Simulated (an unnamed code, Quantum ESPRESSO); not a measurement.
# 1T-ZrS2, 2 layers, AA stacking against a metal electrode: the electrode's level over the Fermi level at a withheld member of a series

**Set-up.** Quantum ESPRESSO 7.5, PBE, GBRV ultrasoft. The slab is relaxed neutral under PBE-D3(BJ), then held. ESM with bc3: vacuum below and a metal electrode about 6 Å above the top atoms. Fermi-Dirac smearing of 0.004 Ry and a dense mesh. Charges are set per cell from the starting area. The series steps the charge of the slab (positive: electrons removed).

| charge of the slab | electrode's level over the Fermi level (eV) |
| --- | --- |
| 1 ×10¹³ e/cm² | 7.381 |
| 2 ×10¹³ e/cm² | 8.451 |
| 3 ×10¹³ e/cm² | 9.502 |
| 4.5 ×10¹³ e/cm² | 11.069 |
| 6 ×10¹³ e/cm² | 12.630 |
| 7 ×10¹³ e/cm² | 13.670 |

To predict: What is the electrode's level over the Fermi level at 8 ×10¹³ e/cm²?

**Fit.** The rows at 6 ×10¹³ e/cm² and 7 ×10¹³ e/cm² give a slope of (13.670 − (12.630))/(7 − (6)) = 1.04, so a straight line gives 14.710 eV. A parabola through these and the row at 4.5 ×10¹³ e/cm² gives 14.709 eV.

What the calculation gave: 14.709 eV. The line misses by +0.001 and the parabola by 0.000 eV. Both misses are under 5 % of the step from the nearer row.

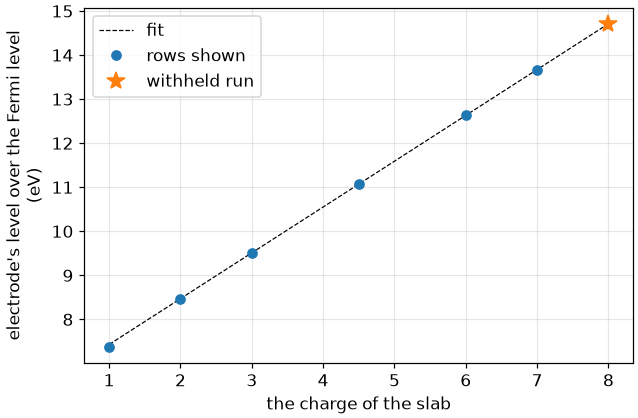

The rows shown, the fit and the withheld run.

**Limits.** Vacuum fills the gap; ions don't answer the charge; added electrons can spill towards the electrode at the most negative charges. Charges count on the starting cell, which the relaxation changed by some per cent. Members without a usable value, or on the other side of zero field or charge, are not listed.

Wall times in the study that this comes from, which may hold more runs than are used here (Quantum ESPRESSO's pw.x, SCF, PBE, ZrS2, 6 atoms, k-mesh 24×24×1, cutoff 40 Ry): 10 runs, 3 to 4.9 min each, on 4 MPI ranks of Intel Xeon Platinum 8488C (Sapphire Rapids), shared host.
